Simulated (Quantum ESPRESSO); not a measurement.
# GaN: band edges, effective masses and transport

Aim: where do the bands of GaN have their extrema, how heavy are electrons and holes, and what Seebeck coefficient follows?

Main program and level: Quantum ESPRESSO 7.5; DFT PBEsol, scalar-relativistic, plane waves, GBRV ultrasoft pseudopotentials.

### Step 1. The structure

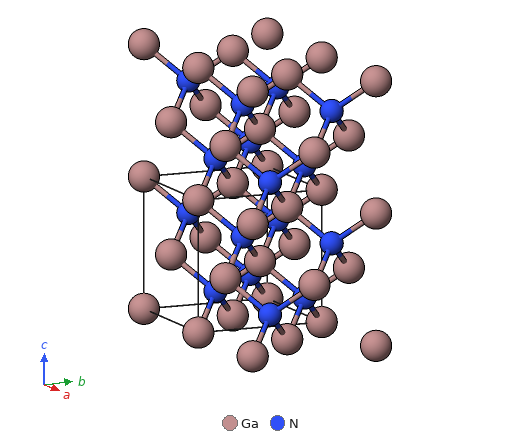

Start, viewed from a free direction; gallium pink, nitrogen blue. 2×1×2 cells are drawn. This picture shows the conventional cell, with its axes. Bonds to atoms that aren't drawn are left out. Some periodic images of atoms are drawn too.

Structure file:

```cif
data_structure
_symmetry_space_group_name_H-M 'P 1'
_symmetry_Int_Tables_number 1
_cell_length_a 3.1820
_cell_length_b 3.1820
_cell_length_c 3.1820
_cell_angle_alpha 60.000
_cell_angle_beta 60.000
_cell_angle_gamma 60.000
_cell_volume 22.78
loop_
_atom_site_label
_atom_site_type_symbol
_atom_site_fract_x
_atom_site_fract_y
_atom_site_fract_z
_atom_site_occupancy
Ga1 Ga 0.00000 0.00000 0.00000 1
N2 N 0.25000 0.25000 0.25000 1
```

### Step 2. A first look on a coarse mesh

A cheap first run: it tells metal from semiconductor and sets the mesh and the occupations of what follows.

Input file probe.in:

```
&CONTROL
  calculation = 'scf'
  prefix      = 'x'
  outdir      = './tmp'
  pseudo_dir  = './pseudo'
  tprnfor     = .true.
  tstress     = .true.
  verbosity   = 'high'
/
&SYSTEM
  ibrav       = 0
  nat         = 2
  ntyp        = 2
  ecutwfc     = 45.0
  ecutrho     = 270.0
  occupations = 'smearing'
  smearing    = 'gaussian'
  degauss     = 0.01
/
&ELECTRONS
  conv_thr         = 1.0d-07
  mixing_beta      = 0.7
  electron_maxstep = 100
/
ATOMIC_SPECIES
 Ga     69.7230  Ga.upf
 N      14.0070  N.upf
CELL_PARAMETERS angstrom
     0.000000000    2.250000000    2.250000000
     2.250000000    0.000000000    2.250000000
     2.250000000    2.250000000    0.000000000
ATOMIC_POSITIONS crystal
 Ga     0.000000000   0.000000000   0.000000000
 N      0.250000000   0.250000000   0.250000000
K_POINTS automatic
 8 8 8 0 0 0
```

Command:

```bash
OMP_NUM_THREADS=1 mpirun -n 4 pw.x -nk 4 -in probe.in > probe.out
```

Output:

```text
Program PWSCF v.7.5

     This program is part of the open-source Quantum ESPRESSO suite
     for quantum simulation of materials; please cite
         "P. Giannozzi et al., J. Phys.:Condens. Matter 21 395502 (2009);
         "P. Giannozzi et al., J. Phys.:Condens. Matter 29 465901 (2017);
         "P. Giannozzi et al., J. Chem. Phys. 152 154105 (2020);
     in publications or presentations arising from this work. More details at

     Message from routine setup:
     using ibrav=0 with symmetry is DISCOURAGED, use correct ibrav instead

     G-vector sticks info
     --------------------
     sticks:   dense  smooth     PW     G-vecs:    dense   smooth      PW
     Sum         673     439    151                11575     6231    1211

     Using Slab Decomposition

     bravais-lattice index     =            0
     lattice parameter (alat)  =       6.0131  a.u.
     unit-cell volume          =     153.7355 (a.u.)^3
     number of atoms/cell      =            2
     number of atomic types    =            2
     number of electrons       =        24.00
     number of Kohn-Sham states=           16
     kinetic-energy cutoff     =      45.0000  Ry
     charge density cutoff     =     270.0000  Ry
     scf convergence threshold =      1.0E-07
     mixing beta               =       0.7000
     number of iterations used =            8  plain     mixing
     Exchange-correlation= SLA  PW   PSX  PSC
                           (   1   4  10   8   0   0   0)

     celldm(1)=   6.013072  celldm(2)=   0.000000  celldm(3)=   0.000000
     celldm(4)=   0.000000  celldm(5)=   0.000000  celldm(6)=   0.000000

     crystal axes: (cart. coord. in units of alat)
               a(1) = (   0.000000   0.707107   0.707107 )
               a(2) = (   0.707107   0.000000   0.707107 )
               a(3) = (   0.707107   0.707107   0.000000 )

     reciprocal axes: (cart. coord. in units 2 pi/alat)
               b(1) = ( -0.707107  0.707107  0.707107 )
               b(2) = (  0.707107 -0.707107  0.707107 )
               b(3) = (  0.707107  0.707107 -0.707107 )

     PseudoPot. # 1 for Ga read from file:
     ./pseudo/Ga.upf
     Pseudo is Ultrasoft + core correction, Zval = 19.0
     Using radial grid of  871 points,  6 beta functions with:
                l(1) =   0
                l(2) =   0
                l(3) =   1
                l(4) =   1
                l(5) =   2
                l(6) =   2
     Q(r) pseudized with  8 coefficients,  rinner =    1.250   1.250   1.250
                                                       1.250   1.250

     PseudoPot. # 2 for N  read from file:
     ./pseudo/N.upf
     Pseudo is Ultrasoft + core correction, Zval =  5.0
     Using radial grid of  729 points,  4 beta functions with:
                l(1) =   0
                l(2) =   0
                l(3) =   1
                l(4) =   1
     Q(r) pseudized with  8 coefficients,  rinner =    0.900   0.900   0.900

     atomic species   valence    mass     pseudopotential
     Ga               19.00    69.72300     Ga( 1.00)
     N                 5.00    14.00700     N ( 1.00)

     24 Sym. Ops. (no inversion) found

                                    s                        frac. trans.

      isym =  1     identity

 cryst.   s( 1) = (     1          0          0      )
                  (     0          1          0      )
                  (     0          0          1      )

 cart.    s( 1) = (  1.0000000 -0.0000000  0.0000000 )
                  ( -0.0000000  1.0000000  0.0000000 )
                  ( -0.0000000  0.0000000  1.0000000 )

      isym =  2     180 deg rotation - cart. axis [0,0,1]

 cryst.   s( 2) = (     0          1         -1      )
                  (     1          0         -1      )
                  (     0          0         -1      )

 cart.    s( 2) = ( -1.0000000  0.0000000  0.0000000 )
                  (  0.0000000 -1.0000000  0.0000000 )
                  (  0.0000000 -0.0000000  1.0000000 )

      isym =  3     180 deg rotation - cart. axis [0,1,0]

 cryst.   s( 3) = (     0         -1          1      )
                  (     0         -1          0      )
                  (     1         -1          0      )

 cart.    s( 3) = ( -1.0000000 -0.0000000 -0.0000000 )
                  (  0.0000000  1.0000000 -0.0000000 )
                  (  0.0000000  0.0000000 -1.0000000 )

      isym =  4     180 deg rotation - cart. axis [1,0,0]

 cryst.   s( 4) = (    -1          0          0      )
                  (    -1          0          1      )
                  (    -1          1          0      )

 cart.    s( 4) = (  1.0000000  0.0000000 -0.0000000 )
                  ( -0.0000000 -1.0000000 -0.0000000 )
                  ( -0.0000000 -0.0000000 -1.0000000 )

      isym =  5     120 deg rotation - cart. axis [-1,-1,-1]

 cryst.   s( 5) = (     0          0          1      )
[...]
cart.    s( 5) = (  0.0000000  1.0000000 -0.0000000 )
[...]
isym =  6     120 deg rotation - cart. axis [-1,1,1]

 cryst.   s( 6) = (     1         -1          0      )
[...]
cart.    s( 6) = ( -0.0000000 -1.0000000 -0.0000000 )
[...]
isym =  7     120 deg rotation - cart. axis [1,1,-1]

 cryst.   s( 7) = (    -1          1          0      )
[...]
cart.    s( 7) = ( -0.0000000  1.0000000  0.0000000 )
[...]
isym =  8     120 deg rotation - cart. axis [1,-1,1]

 cryst.   s( 8) = (     0          0         -1      )
[...]
cart.    s( 8) = (  0.0000000 -1.0000000  0.0000000 )
[...]
isym =  9     120 deg rotation - cart. axis [1,1,1]

 cryst.   s( 9) = (     0          1          0      )
[...]
cart.    s( 9) = ( -0.0000000  0.0000000  1.0000000 )
[...]
isym = 10     120 deg rotation - cart. axis [-1,1,-1]

 cryst.   s(10) = (    -1          0          1      )
[...]
cart.    s(10) = (  0.0000000 -0.0000000  1.0000000 )
[...]
isym = 11     120 deg rotation - cart. axis [1,-1,-1]

 cryst.   s(11) = (     1          0         -1      )
[...]
cart.    s(11) = (  0.0000000  0.0000000 -1.0000000 )
[...]
isym = 12     120 deg rotation - cart. axis [-1,-1,1]

 cryst.   s(12) = (     0         -1          0      )
[...]
cart.    s(12) = ( -0.0000000 -0.0000000 -1.0000000 )
[...]
isym = 13     inv. 180 deg rotation - cart. axis [1,1,0]

[...]
occupation numbers
[...]
k =-0.2652-0.4419 0.4419 (   787 PWs)   bands (ev):

[...]
occupation numbers
[...]
k =-0.1768-0.3536 0.3536 (   784 PWs)   bands (ev):

[...]
occupation numbers
[...]
k =-0.0884-0.2652 0.2652 (   789 PWs)   bands (ev):

[...]
occupation numbers
[...]
k = 0.0000-0.1768 0.1768 (   799 PWs)   bands (ev):

[...]
occupation numbers
[...]
k = 0.3536 0.0000 0.0000 (   817 PWs)   bands (ev):

[...]
occupation numbers
[...]
k = 0.4419 0.0884-0.0884 (   786 PWs)   bands (ev):

[...]
occupation numbers
[...]
k =-0.1768-0.5303 0.5303 (   781 PWs)   bands (ev):

[...]
occupation numbers
[...]
k =-0.0884-0.4419 0.4419 (   782 PWs)   bands (ev):

[...]
occupation numbers
[...]
k = 0.0000-0.3536 0.3536 (   784 PWs)   bands (ev):

[...]
k = 0.5303-0.0000 0.0000 (   785 PWs)   bands (ev):

[...]
k =-0.0884-0.6187 0.6187 (   777 PWs)   bands (ev):

[...]
k = 0.0000-0.5303 0.5303 (   786 PWs)   bands (ev):

[...]
k =-0.7071 0.0000 0.0000 (   790 PWs)   bands (ev):

[...]
k = 0.3536 0.1768 0.0000 (   788 PWs)   bands (ev):

[...]
occupation numbers
[...]
k =-0.2652-0.4419 0.6187 (   786 PWs)   bands (ev):

[...]
occupation numbers
[...]
k =-0.1768-0.3536 0.5303 (   782 PWs)   bands (ev):

[...]
occupation numbers
[...]
k =-0.1768-0.5303 0.7071 (   772 PWs)   bands (ev):

[...]
occupation numbers
[...]
k =-0.0884-0.4419 0.6187 (   776 PWs)   bands (ev):

[...]
occupation numbers
[...]
k = 0.0000-0.3536 0.5303 (   779 PWs)   bands (ev):

[...]
occupation numbers
[...]
k =-0.7071 0.1768-0.0000 (   772 PWs)   bands (ev):

   -81.7248 -81.7247 -81.7245  -4.0570  -2.5283  -2.4017  -2.3267  -2.2562
    -0.4691   4.7514   7.4966   7.5322  15.2436  18.1939  22.1119  22.9998

     occupation numbers
     1.0000   1.0000   1.0000   1.0000   1.0000   1.0000   1.0000   1.0000
     1.0000   1.0000   1.0000   1.0000   0.0000   0.0000   0.0000   0.0000

          k =-0.7071 0.3536 0.0000 (   772 PWs)   bands (ev):

   -81.7247 -81.7247 -81.7246  -4.0557  -2.4923  -2.4646  -2.3051  -2.3019
    -0.3208   5.0006   7.0088   7.0532  16.8952  19.1679  20.9967  21.7197

     occupation numbers
     1.0000   1.0000   1.0000   1.0000   1.0000   1.0000   1.0000   1.0000
     1.0000   1.0000   1.0000   1.0000   0.0000   0.0000   0.0000   0.0000

     the Fermi energy is    11.5678 ev

!    total energy              =    -435.16894170 Ry
     estimated scf accuracy    <          3.8E-09 Ry
     smearing contrib. (-TS)   =      -0.00000000 Ry
     internal energy E=F+TS    =    -435.16894170 Ry

     The total energy is F=E-TS. E is the sum of the following terms:
     one-electron contribution =    -336.55095555 Ry
     hartree contribution      =     180.88504636 Ry
     xc contribution           =     -53.47091425 Ry
     ewald contribution        =    -226.03211826 Ry

     convergence has been achieved in   9 iterations

     Forces acting on atoms (cartesian axes, Ry/au):

     atom    1 type  1   force =    -0.00000000   -0.00000000    0.00000000
     atom    2 type  2   force =     0.00000000    0.00000000   -0.00000000
     The non-local contrib.  to forces
     atom    1 type  1   force =     0.00000000    0.00000000    0.00000000
     atom    2 type  2   force =    -0.00000000   -0.00000000   -0.00000000
     The ionic contribution  to forces
     atom    1 type  1   force =     0.00000000    0.00000000    0.00000000
     atom    2 type  2   force =     0.00000000   -0.00000000    0.00000000
     The local contribution  to forces
     atom    1 type  1   force =     0.00000000    0.00000000   -0.00000000
     atom    2 type  2   force =    -0.00000000   -0.00000000   -0.00000000
     The core correction contribution to forces
     atom    1 type  1   force =    -0.00000000   -0.00000000    0.00000000
     atom    2 type  2   force =    -0.00000000   -0.00000000   -0.00000000
     The Hubbard contrib.    to forces
     atom    1 type  1   force =     0.00000000    0.00000000    0.00000000
     atom    2 type  2   force =     0.00000000    0.00000000    0.00000000
     The SCF correction term to forces
     atom    1 type  1   force =    -0.00000000    0.00000000    0.00000000
     atom    2 type  2   force =    -0.00000000    0.00000000    0.00000000

     Total force =     0.000000     Total SCF correction =     0.000000

     Computing stress (Cartesian axis) and pressure

          total   stress  (Ry/bohr**3)                   (kbar)     P=       -7.83
  -0.00005324  -0.00000000  -0.00000000           -7.83       -0.00       -0.00
  -0.00000000  -0.00005324  -0.00000000           -0.00       -7.83       -0.00
  -0.00000000  -0.00000000  -0.00005324           -0.00       -0.00       -7.83

     kinetic stress (kbar)  21512.87     -0.00     -0.00
                               -0.00  21512.87     -0.00
                               -0.00     -0.00  21512.87

     local   stress (kbar)  -2540.10      0.00      0.00
                                0.00  -2540.10      0.00
                                0.00      0.00  -2540.10

     nonloc. stress (kbar)   9899.78      0.00     -0.00
                                0.00   9899.78     -0.00
                               -0.00     -0.00   9899.78

     hartree stress (kbar)  57694.57     -0.00      0.00
                               -0.00  57694.57      0.00
                                0.00      0.00  57694.57

     exc-cor stress (kbar)  -6678.77     -0.00      0.00
                               -0.00  -6678.77      0.00
                                0.00      0.00  -6678.77

     corecor stress (kbar)  -7801.64     -0.00      0.00
                               -0.00  -7801.64      0.00
                                0.00      0.00  -7801.64

     ewald   stress (kbar) -72094.55      0.00     -0.00
                                0.00 -72094.55     -0.00
                               -0.00     -0.00 -72094.55

     hubbard stress (kbar)      0.00      0.00      0.00
                                0.00      0.00      0.00
                                0.00      0.00      0.00

     DFT-D   stress (kbar)      0.00      0.00      0.00
[...]
XDM     stress (kbar)      0.00      0.00      0.00
[...]
dft-nl  stress (kbar)      0.00      0.00      0.00
                                0.00      0.00      0.00
                                0.00      0.00      0.00

     TS-vdW  stress (kbar)      0.00      0.00      0.00
                                0.00      0.00      0.00
                                0.00      0.00      0.00

     MDB     stress (kbar)      0.00      0.00      0.00
                                0.00      0.00      0.00
                                0.00      0.00      0.00

     3D-RISM stress (kbar)      0.00      0.00      0.00
                                0.00      0.00      0.00
                                0.00      0.00      0.00

     Writing all to output data dir ./tmp/x.save/ :
     XML data file, charge density, pseudopotentials, collected wavefunctions

   JOB DONE.
```

Elapsed: 2.5 s, on 4 MPI ranks of Arm Neoverse V1, shared host; peak memory 0.08 GiB; 9.5 s of CPU time.

This step gave:

- free energy: -5920.7751 eV
- energy per atom: -2960.3875 eV
- volume per atom: 11.39 Å³
- pressure: -0.783 GPa
- gap on the ground-state mesh: 1.714 eV

The cell starts near rest (-0.8 GPa), and the mesh shows a gap of 1.71 eV.

(Continued in part 2 of 5.)

[Launcher and loader lines and one remark on files are left out of these logs.]

[Logs are printed without paths, hosts, clocks, repeated set-up lines and the standing remarks that a program may print on its own settings, such as how far it seeks lower states.]

[Hosts, paths, dates, database ids (printed as entryN), source tags and the programs' standing remarks are cut or masked in the printed files.]
